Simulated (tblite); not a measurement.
## Geometry relaxation, with input and output: C$_{5}$H$_{11}$N

C$_{5}$H$_{11}$N, computed with GFN2-xTB geometry optimisation, gas phase (tblite 0.8.0).

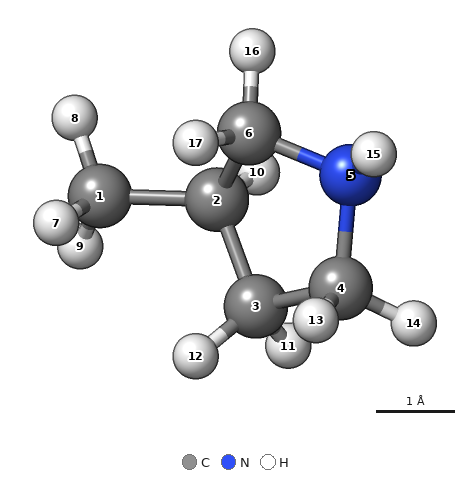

Figure 1. The input geometry (ball-and-stick view, seen at a tilt; atoms are numbered from 1 in the order of the input). Bond lengths as drawn: C–C 1.51 to 1.53 Å, C–H 1.08 to 1.11 Å, C–N 1.45 to 1.47 Å and H–N 1.01 Å.

The input
```
{"job": {"xc": "GFN2-xTB", "basis": "xTB", "kind": "relax"}, "charge": 0, "multiplicity": 1}
C      1.925200     0.402700     0.471300
C      0.677500     0.088400    -0.362700
C     -0.448600     1.078200    -0.157400
C     -1.730100     0.248400    -0.226800
N     -1.293600    -1.115200    -0.549100
C      0.042200    -1.249800     0.007200
H      1.689000     0.430700     1.539500
H      2.702400    -0.341000     0.313500
H      2.328100     1.380000     0.194600
H      0.959200     0.071100    -1.410900
H     -0.444500     1.838900    -0.952300
H     -0.395200     1.595400     0.805200
H     -2.233500     0.248200     0.767800
H     -2.430800     0.620200    -0.965600
H     -1.929800    -1.798900    -0.163200
H      0.581000    -2.092800    -0.419700
H     -0.005400    -1.392400     1.098600
```

The first line tells a small driver script what to run in tblite; the rest is the geometry in Å.

Command:
```bash
OMP_NUM_THREADS=1 python <driver script> task.json out
```

Log
```
step      E/eV     max force
  0    -523.40339    1.101
  1    -523.43528    0.223
  2    -523.44012    0.183
  3    -523.44676    0.165
  4    -523.45064    0.200
  5    -523.45485    0.205
  6    -523.45694    0.146
  7    -523.45826    0.085
  8    -523.45888    0.051
  9    -523.45919    0.036
 10    -523.45919    0.036
 11    -523.45929    0.029
 12    -523.45949    0.026
 13    -523.45954    0.030
 14    -523.45964    0.020
 15    -523.45966    0.012
 16    -523.45968    0.010
 17    -523.45969    0.013
 18    -523.45971    0.014
 19    -523.45973    0.011
 20    -523.45975    0.012
 21    -523.45976    0.009
 22    -523.45977    0.010
 23    -523.45978    0.010
 24    -523.45979    0.010
 25    -523.45980    0.009
 26    -523.45982    0.009
 27    -523.45983    0.012
 28    -523.45985    0.010
 29    -523.45986    0.008
 30    -523.45987    0.008
 31    -523.45988    0.006
 32    -523.45989    0.005
 33    -523.45989    0.005
 34    -523.45990    0.005
 35    -523.45990    0.004
 36    -523.45990    0.005
 37    -523.45991    0.005
 38    -523.45991    0.006
 39    -523.45992    0.007
 40    -523.45992    0.006
 41    -523.45993    0.007
 42    -523.45993    0.006
 43    -523.45994    0.005
 44    -523.45994    0.005
 45    -523.45994    0.005
 46    -523.45995    0.004
 47    -523.45995    0.005
 48    -523.45995    0.005
 49    -523.45996    0.005
 50    -523.45996    0.007
 51    -523.45997    0.008
 52    -523.45998    0.008
 53    -523.45999    0.005
 54    -523.45999    0.006
 55    -523.46000    0.008
 56    -523.46001    0.010
 57    -523.46002    0.010
 58    -523.46004    0.010
 59    -523.46006    0.012
 60    -523.46008    0.011
 61    -523.46010    0.014
 62    -523.46012    0.011
 63    -523.46014    0.017
 64    -523.46017    0.021
 65    -523.46021    0.019
 66    -523.46026    0.021
 67    -523.46031    0.018
 68    -523.46037    0.021
 69    -523.46045    0.028
 70    -523.46056    0.033
 71    -523.46069    0.047
 72    -523.45994    0.110
 73    -523.46086    0.027
 74    -523.46094    0.020
 75    -523.46107    0.048
 76    -523.46117    0.019
 77    -523.46121    0.018
 78    -523.46131    0.020
 79    -523.46134    0.011
 80    -523.46137    0.012
 81    -523.46141    0.012
 82    -523.46144    0.015
 83    -523.46148    0.016
 84    -523.46153    0.016
 85    -523.46159    0.022
 86    -523.46160    0.032
 87    -523.46167    0.018
 88    -523.46171    0.014
 89    -523.46176    0.022
 90    -523.46178    0.009
 91    -523.46179    0.008
 92    -523.46183    0.018
 93    -523.46185    0.009
 94    -523.46187    0.010
 95    -523.46189    0.009
 96    -523.46190    0.008
 97    -523.46191    0.007
 98    -523.46192    0.006
 99    -523.46192    0.007
100    -523.46192    0.006
101    -523.46193    0.006
102    -523.46194    0.007
103    -523.46195    0.005
104    -523.46195    0.006
105    -523.46196    0.006
106    -523.46197    0.007
107    -523.46197    0.007
108    -523.46198    0.006
109    -523.46199    0.005
110    -523.46200    0.005
111    -523.46200    0.005
112    -523.46201    0.006
113    -523.46201    0.004
114    -523.46201    0.002
```

Trajectory as extended XYZ (Å, eV, eV/Å), 12 frames, from step=0 to step=114
```
17
Properties=species:S:1:pos:R:3:forces:R:3 step=0 energy=-523.40339
C     1.9252    0.4027    0.4713   -0.0970   0.2060   0.0410
C     0.6775    0.0884   -0.3627    0.8570  -0.2010   0.6620
C    -0.4486    1.0782   -0.1574   -0.4210   0.8390  -0.3250
C    -1.7301    0.2484   -0.2268   -0.1240  -0.5770   0.7990
N    -1.2936   -1.1152   -0.5491    0.0240   0.2160  -0.3300
C     0.0422   -1.2498    0.0072   -0.2470   0.0560   0.0370
H     1.6890    0.4307    1.5395   -0.0220  -0.0480  -0.1980
H     2.7024   -0.3410    0.3135   -0.0490  -0.0360  -0.0350
H     2.3281    1.3800    0.1946   -0.0630  -0.1290   0.0050
H     0.9592    0.0711   -1.4109    0.0010  -0.1000  -0.2130
H    -0.4445    1.8389   -0.9523    0.0310  -0.1170   0.2940
H    -0.3952    1.5954    0.8052    0.1670  -0.0950  -0.1140
H    -2.2335    0.2482    0.7678    0.0500   0.1950  -0.3390
H    -2.4308    0.6202   -0.9656   -0.1360  -0.0880  -0.1910
H    -1.9298   -1.7989   -0.1632   -0.1100  -0.1290  -0.0540
H     0.5810   -2.0928   -0.4197   -0.0990  -0.1220  -0.1390
H    -0.0054   -1.3924    1.0986    0.2390   0.1310   0.1010
17
Properties=species:S:1:pos:R:3:forces:R:3 step=10 energy=-523.45919
C     1.9279    0.4093    0.4765    0.0160   0.0020   0.0030
C     0.6934    0.0873   -0.3503    0.0090   0.0100  -0.0070
C    -0.4575    1.0917   -0.1618   -0.0080  -0.0090  -0.0030
C    -1.7391    0.2406   -0.2057   -0.0130  -0.0120   0.0060
N    -1.2886   -1.1025   -0.5439   -0.0110  -0.0120  -0.0290
C     0.0397   -1.2464    0.0155   -0.0040   0.0010   0.0060
H     1.6875    0.4286    1.5381   -0.0080   0.0050  -0.0110
H     2.6983   -0.3413    0.3134    0.0020  -0.0030   0.0030
H     2.3301    1.3801    0.1956   -0.0040   0.0040   0.0040
H     0.9653    0.0504   -1.4079    0.0020   0.0120  -0.0150
H    -0.4511    1.8515   -0.9403   -0.0040   0.0010  -0.0160
H    -0.3669    1.5972    0.8002   -0.0010  -0.0180   0.0020
H    -2.2513    0.2766    0.7677   -0.0090   0.0280   0.0210
H    -2.4436    0.5783   -0.9705    0.0170   0.0190   0.0100
H    -1.9297   -1.8145   -0.2124   -0.0110  -0.0040  -0.0210
H     0.5422   -2.1036   -0.4360    0.0090  -0.0030   0.0220
H     0.0365   -1.3713    1.1120    0.0200  -0.0200   0.0230
17
Properties=species:S:1:pos:R:3:forces:R:3 step=20 energy=-523.45975
C     1.9280    0.4102    0.4755   -0.0010  -0.0010  -0.0030
C     0.6940    0.0865   -0.3516   -0.0050  -0.0030  -0.0010
C    -0.4572    1.0902   -0.1618   -0.0010   0.0000  -0.0030
C    -1.7394    0.2402   -0.2033    0.0020  -0.0020   0.0030
N    -1.2883   -1.1020   -0.5442    0.0020   0.0000  -0.0040
C     0.0398   -1.2474    0.0172   -0.0050   0.0020   0.0010
H     1.6839    0.4304    1.5360    0.0010   0.0040   0.0010
H     2.6990   -0.3401    0.3148    0.0050  -0.0050   0.0030
H     2.3296    1.3812    0.1950   -0.0020   0.0060   0.0000
H     0.9647    0.0503   -1.4099    0.0000   0.0000   0.0010
H    -0.4534    1.8491   -0.9416    0.0040   0.0030   0.0010
H    -0.3652    1.5939    0.8008    0.0010  -0.0020  -0.0050
H    -2.2513    0.2813    0.7709    0.0010  -0.0060   0.0040
H    -2.4421    0.5827   -0.9674    0.0020  -0.0020   0.0040
H    -1.9322   -1.8166   -0.2237    0.0030   0.0020  -0.0030
H     0.5436   -2.1058   -0.4312   -0.0060   0.0060   0.0080
H     0.0396   -1.3721    1.1148   -0.0030  -0.0030  -0.0050
17
Properties=species:S:1:pos:R:3:forces:R:3 step=31 energy=-523.45988
C     1.9280    0.4116    0.4748    0.0020  -0.0010   0.0010
C     0.6943    0.0847   -0.3517    0.0030   0.0030   0.0040
C    -0.4560    1.0897   -0.1624    0.0010  -0.0030   0.0000
C    -1.7383    0.2396   -0.2016    0.0010   0.0010   0.0020
N    -1.2870   -1.1006   -0.5498   -0.0030   0.0040   0.0000
C     0.0379   -1.2479    0.0182   -0.0010   0.0040  -0.0030
H     1.6834    0.4359    1.5353    0.0010   0.0000  -0.0030
H     2.7005   -0.3382    0.3178   -0.0020   0.0010  -0.0010
H     2.3276    1.3828    0.1910    0.0000  -0.0050   0.0010
H     0.9647    0.0469   -1.4101    0.0000  -0.0010   0.0060
H    -0.4512    1.8490   -0.9420   -0.0030  -0.0050   0.0010
H    -0.3621    1.5934    0.8002   -0.0040   0.0010  -0.0040
H    -2.2447    0.2749    0.7760    0.0020   0.0000  -0.0010
H    -2.4453    0.5852   -0.9601    0.0020  -0.0030   0.0030
H    -1.9326   -1.8166   -0.2359    0.0000   0.0000  -0.0020
H     0.5421   -2.1081   -0.4255    0.0000   0.0020   0.0010
H     0.0316   -1.3704    1.1159    0.0010   0.0020  -0.0040
17
Properties=species:S:1:pos:R:3:forces:R:3 step=41 energy=-523.45993
C     1.9287    0.4113    0.4756    0.0010   0.0010   0.0020
C     0.6944    0.0851   -0.3505    0.0050   0.0040   0.0020
C    -0.4566    1.0899   -0.1630    0.0040  -0.0010  -0.0010
C    -1.7383    0.2391   -0.1999    0.0000   0.0030  -0.0010
N    -1.2865   -1.0995   -0.5523   -0.0020   0.0010  -0.0020
C     0.0372   -1.2473    0.0182    0.0020   0.0020  -0.0020
H     1.6854    0.4373    1.5363   -0.0020  -0.0010  -0.0040
H     2.7003   -0.3396    0.3186   -0.0060   0.0030   0.0010
H     2.3294    1.3815    0.1901    0.0000  -0.0050   0.0020
H     0.9661    0.0468   -1.4086   -0.0040   0.0010   0.0020
H    -0.4528    1.8461   -0.9453   -0.0010   0.0010   0.0010
H    -0.3638    1.5968    0.7979    0.0030   0.0010  -0.0040
H    -2.2416    0.2720    0.7794    0.0010  -0.0010   0.0000
H    -2.4475    0.5856   -0.9557   -0.0040  -0.0010   0.0010
H    -1.9325   -1.8168   -0.2422    0.0000  -0.0030   0.0010
H     0.5423   -2.1073   -0.4244    0.0010  -0.0030   0.0010
H     0.0286   -1.3689    1.1159    0.0020  -0.0030   0.0000
17
Properties=species:S:1:pos:R:3:forces:R:3 step=51 energy=-523.45997
C     1.9280    0.4107    0.4770    0.0020   0.0010   0.0020
C     0.6943    0.0862   -0.3504    0.0070   0.0010   0.0010
C    -0.4571    1.0911   -0.1651    0.0080  -0.0020  -0.0020
C    -1.7380    0.2388   -0.1978    0.0010   0.0020   0.0000
N    -1.2855   -1.0983   -0.5543   -0.0030  -0.0020  -0.0010
C     0.0375   -1.2466    0.0175    0.0020   0.0020  -0.0010
H     1.6831    0.4377    1.5373    0.0000  -0.0020  -0.0030
H     2.6974   -0.3426    0.3209   -0.0030   0.0030   0.0050
H     2.3323    1.3795    0.1922   -0.0030  -0.0020  -0.0010
H     0.9665    0.0476   -1.4082    0.0010   0.0010   0.0010
H    -0.4544    1.8439   -0.9509   -0.0020   0.0000   0.0000
H    -0.3633    1.6027    0.7931   -0.0010  -0.0020  -0.0030
H    -2.2361    0.2691    0.7842   -0.0010  -0.0010   0.0030
H    -2.4518    0.5852   -0.9491   -0.0020   0.0020   0.0000
H    -1.9311   -1.8171   -0.2473   -0.0040  -0.0030   0.0020
H     0.5437   -2.1066   -0.4240   -0.0010   0.0000  -0.0040
H     0.0276   -1.3692    1.1151    0.0010   0.0020   0.0010
17
Properties=species:S:1:pos:R:3:forces:R:3 step=62 energy=-523.46012
C     1.9223    0.4083    0.4855    0.0050   0.0060   0.0030
C     0.6964    0.0881   -0.3551    0.0080  -0.0050   0.0040
C    -0.4569    1.0933   -0.1779    0.0110  -0.0020  -0.0010
C    -1.7362    0.2377   -0.1869    0.0040   0.0030   0.0030
N    -1.2860   -1.0952   -0.5600   -0.0010   0.0000   0.0000
C     0.0382   -1.2452    0.0085    0.0000  -0.0040   0.0010
H     1.6649    0.4396    1.5426   -0.0020   0.0030   0.0030
H     2.6896   -0.3496    0.3423   -0.0050  -0.0010  -0.0050
H     2.3360    1.3733    0.2024   -0.0010   0.0110  -0.0010
H     0.9798    0.0508   -1.4100   -0.0040   0.0000   0.0020
H    -0.4629    1.8322   -0.9766    0.0010  -0.0030  -0.0020
H    -0.3576    1.6218    0.7704   -0.0030   0.0020  -0.0020
H    -2.2100    0.2595    0.8075   -0.0040   0.0030   0.0050
H    -2.4687    0.5871   -0.9183    0.0010  -0.0030  -0.0010
H    -1.9296   -1.8173   -0.2561   -0.0030   0.0010   0.0000
H     0.5440   -2.1045   -0.4344   -0.0030  -0.0010  -0.0070
H     0.0297   -1.3680    1.1062   -0.0040  -0.0090  -0.0010
17
Properties=species:S:1:pos:R:3:forces:R:3 step=72 energy=-523.45994
C     1.8865    0.4088    0.5423   -0.0100  -0.0240   0.0210
C     0.7085    0.0923   -0.3689    0.0310  -0.0270  -0.0060
C    -0.4535    1.1016   -0.2513    0.0190   0.0450   0.0010
C    -1.7205    0.2378   -0.1168    0.0060   0.0550   0.0090
N    -1.2968   -1.0742   -0.5758   -0.0150   0.0330   0.0070
C     0.0419   -1.2524   -0.0495   -0.0190  -0.0080   0.0060
H     1.5609    0.4654    1.5795    0.0100   0.0100   0.0000
H     2.6457   -0.3678    0.4654   -0.0180   0.0120  -0.0140
H     2.3409    1.3592    0.2688   -0.0370  -0.0150   0.0010
H     1.0591    0.0639   -1.4036   -0.0210   0.0040  -0.0010
H    -0.4992    1.7381   -1.1363   -0.0310  -0.0520   0.0820
H    -0.3233    1.7430    0.6232   -0.0350  -0.0450  -0.0770
H    -2.0569    0.2296    0.9377    0.0220  -0.0010  -0.1080
H    -2.5462    0.5961   -0.7397    0.0690  -0.0250   0.0660
H    -1.9345   -1.8087   -0.2877    0.0090   0.0060   0.0050
H     0.5287   -2.0984   -0.5390    0.0000   0.0350   0.0110
H     0.0518   -1.4224    1.0420    0.0210  -0.0040  -0.0030
17
Properties=species:S:1:pos:R:3:forces:R:3 step=82 energy=-523.46144
C     1.8741    0.4062    0.5582   -0.0050   0.0040  -0.0020
C     0.7119    0.0909   -0.3722   -0.0030  -0.0080  -0.0030
C    -0.4503    1.1019   -0.2690    0.0050   0.0010   0.0010
C    -1.7121    0.2419   -0.1032    0.0040   0.0050   0.0020
N    -1.3008   -1.0697   -0.5719   -0.0070  -0.0010   0.0000
C     0.0442   -1.2557   -0.0647   -0.0140  -0.0040   0.0030
H     1.5341    0.4659    1.5904   -0.0010  -0.0060   0.0000
H     2.6354   -0.3686    0.4917   -0.0050   0.0070  -0.0080
H     2.3264    1.3577    0.2885    0.0070   0.0060   0.0060
H     1.0754    0.0657   -1.4022    0.0060   0.0100  -0.0010
H    -0.5106    1.7124   -1.1681   -0.0050  -0.0070   0.0010
H    -0.3193    1.7672    0.5837    0.0030  -0.0010  -0.0010
H    -2.0235    0.2330    0.9555    0.0080  -0.0030  -0.0010
H    -2.5518    0.6008   -0.7017    0.0100   0.0000  -0.0040
H    -1.9368   -1.8015   -0.2740    0.0010  -0.0080  -0.0020
H     0.5262   -2.0919   -0.5741   -0.0060   0.0050   0.0060
H     0.0706   -1.4441    1.0232    0.0010   0.0010   0.0030
17
Properties=species:S:1:pos:R:3:forces:R:3 step=93 energy=-523.46185
C     1.8372    0.4048    0.6008    0.0020   0.0000  -0.0010
C     0.7208    0.0931   -0.3862   -0.0010  -0.0010  -0.0020
C    -0.4459    1.1028   -0.3242   -0.0030  -0.0010   0.0010
C    -1.6904    0.2482   -0.0558   -0.0040  -0.0020   0.0000
N    -1.3133   -1.0571   -0.5652    0.0010   0.0030   0.0020
C     0.0482   -1.2612   -0.1105    0.0000   0.0030   0.0000
H     1.4471    0.4620    1.6152    0.0020  -0.0080   0.0040
H     2.5991   -0.3712    0.5676    0.0050  -0.0020   0.0020
H     2.3055    1.3558    0.3575   -0.0030   0.0060  -0.0010
H     1.1358    0.0818   -1.3965    0.0000  -0.0060  -0.0030
H    -0.5459    1.6309   -1.2705    0.0040  -0.0010  -0.0030
H    -0.2952    1.8393    0.4636   -0.0020   0.0030   0.0020
H    -1.9095    0.2318    1.0261    0.0000   0.0040  -0.0020
H    -2.5750    0.6123   -0.5810   -0.0050  -0.0010   0.0020
H    -1.9419   -1.7910   -0.2560    0.0040   0.0030  -0.0010
H     0.5092   -2.0813   -0.6634    0.0000   0.0010   0.0030
H     0.1073   -1.4890    0.9686    0.0010  -0.0010  -0.0040
17
Properties=species:S:1:pos:R:3:forces:R:3 step=103 energy=-523.46195
C     1.8218    0.4041    0.6177    0.0030   0.0000   0.0000
C     0.7244    0.0932   -0.3911   -0.0010   0.0000   0.0000
C    -0.4439    1.1023   -0.3463   -0.0010  -0.0010   0.0010
C    -1.6815    0.2527   -0.0387   -0.0010  -0.0010   0.0000
N    -1.3186   -1.0523   -0.5580   -0.0040   0.0010  -0.0030
C     0.0502   -1.2637   -0.1284   -0.0030   0.0010  -0.0010
H     1.4145    0.4503    1.6258   -0.0020  -0.0020   0.0010
H     2.5894   -0.3667    0.5921    0.0050  -0.0010  -0.0010
H     2.2874    1.3602    0.3892    0.0010   0.0020   0.0020
H     1.1591    0.0858   -1.3931    0.0010  -0.0010  -0.0020
H    -0.5571    1.5967   -1.3094    0.0010   0.0010   0.0000
H    -0.2871    1.8652    0.4146    0.0010   0.0030   0.0000
H    -1.8672    0.2386    1.0497   -0.0010   0.0010  -0.0030
H    -2.5809    0.6175   -0.5377    0.0000  -0.0030   0.0030
H    -1.9433   -1.7856   -0.2400   -0.0010   0.0000   0.0000
H     0.5003   -2.0759   -0.7016    0.0020  -0.0010   0.0010
H     0.1254   -1.5104    0.9452    0.0010   0.0000   0.0020
17
Properties=species:S:1:pos:R:3:forces:R:3 step=114 energy=-523.46201
C     1.8350    0.4043    0.6037    0.0000   0.0000   0.0000
C     0.7217    0.0917   -0.3867    0.0000   0.0010   0.0000
C    -0.4447    1.1025   -0.3298    0.0000   0.0010   0.0000
C    -1.6890    0.2503   -0.0536    0.0010  -0.0010   0.0010
N    -1.3149   -1.0557   -0.5631    0.0000  -0.0010  -0.0010
C     0.0474   -1.2618   -0.1118    0.0000   0.0000   0.0000
H     1.4452    0.4424    1.6192    0.0000   0.0000   0.0000
H     2.6073   -0.3611    0.5604   -0.0010   0.0000  -0.0010
H     2.2902    1.3648    0.3723    0.0000  -0.0010   0.0010
H     1.1401    0.0788   -1.3956    0.0000   0.0000  -0.0010
H    -0.5455    1.6229   -1.2804    0.0010   0.0000   0.0000
H    -0.2930    1.8452    0.4520    0.0000   0.0000   0.0000
H    -1.9016    0.2362    1.0296   -0.0010   0.0000   0.0010
H    -2.5767    0.6140   -0.5740    0.0020  -0.0010   0.0000
H    -1.9432   -1.7888   -0.2520   -0.0010   0.0000   0.0000
H     0.5061   -2.0820   -0.6666    0.0000   0.0010   0.0010
H     0.1084   -1.4917    0.9666    0.0010  -0.0010   0.0010
```

Key numbers

```tsv
quantity	value
outcome	converged
total energy	−523.4620 eV
hardware	1 CPU thread, shared host
peak memory	0.18 GiB
```

Cost: the GFN2-xTB geometry optimisation behind this (17 atoms in its input) took 0.38 s of wall time on one thread of Intel Xeon Platinum 8488C. The machine was shared, so the time is rough.
